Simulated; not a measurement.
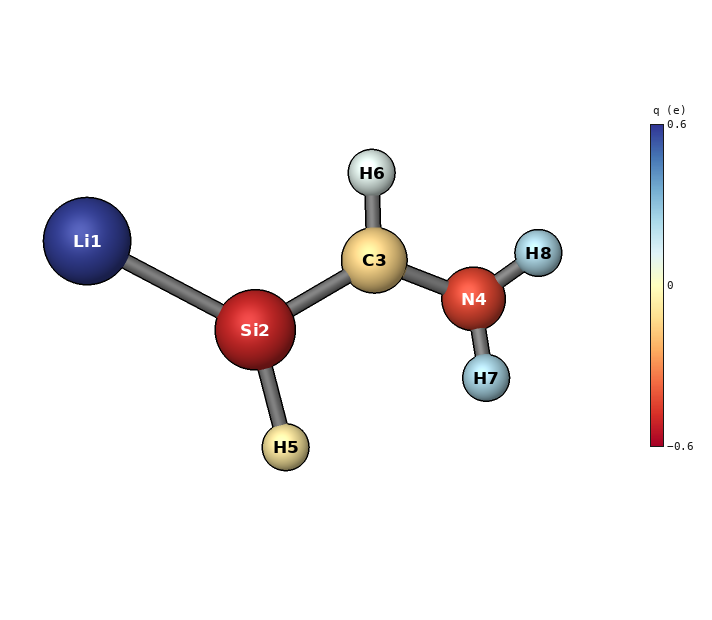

Atoms are coloured by their Mulliken charges. The computed structure is the end point of a PBE0-D4/def2-TZVP optimisation. No frequency run is at hand to confirm it as a minimum. Method: RKS PBE0-D4/def2-TZVP.

> Which atom carries the highest charge (most positive or least negative)?

Li1 (0.58 e).

> And the lowest?

Si2 (−0.50 e).

Give the Mulliken charges atom by atom.

| atom | value (e) |
| --- | --- |
| Li1 | 0.58 |
| Si2 | −0.50 |
| C3 | −0.14 |
| N4 | −0.43 |
| H5 | −0.08 |
| H6 | 0.10 |
| H7 | 0.24 |
| H8 | 0.23 |

Mulliken values depend strongly on the basis set and can even reverse the polarity of a bond.

Time and hardware: the PBE0-D4/def2-TZVP run behind this (8 atoms in its input) took 36 s of wall time on 2 threads of Arm Neoverse V1. The host was shared, and the program was a development build.
